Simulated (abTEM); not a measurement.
# Atom columns of AlN along [110]: a STEM simulation

AlN, cubic, space group Fm3̄m (No. 225), a = 4.079 Å. Multislice simulation (abTEM) with 100 keV electrons focused to a probe of 21 mrad half-angle, through 23 Å of crystal along [110], averaged over 2 snapshots of vibrating atoms. The potential is that of free atoms plus the change by bonding from a PBE density from GPAW (a 550 eV cutoff and 8 × 8 × 8 k-points). The annular bright-field detector collects from 10 to 21 mrad. Columns that are equal by symmetry are averaged.

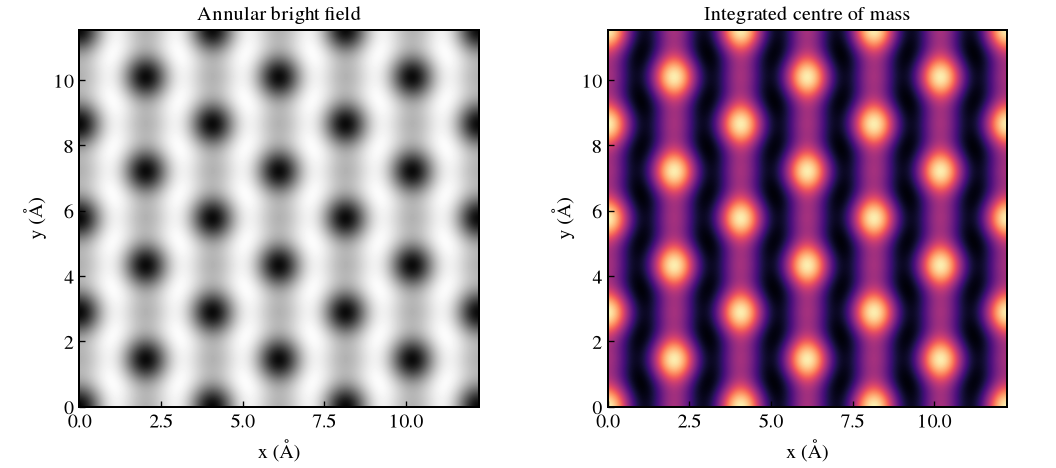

In the annular bright field atoms are dark: the Al column lies about 14 % under the open gap and N about 4 %. The integrated centre-of-mass signal is built from the deflection of the beam and is bright on the atoms; here the Al column is the brightest and N the faintest of the columns.

AlN normally takes another structure (P6₃mc).

Run time: 7 s on 1 thread of Arm Neoverse V1, shared host (abTEM, STEM image, AlN).
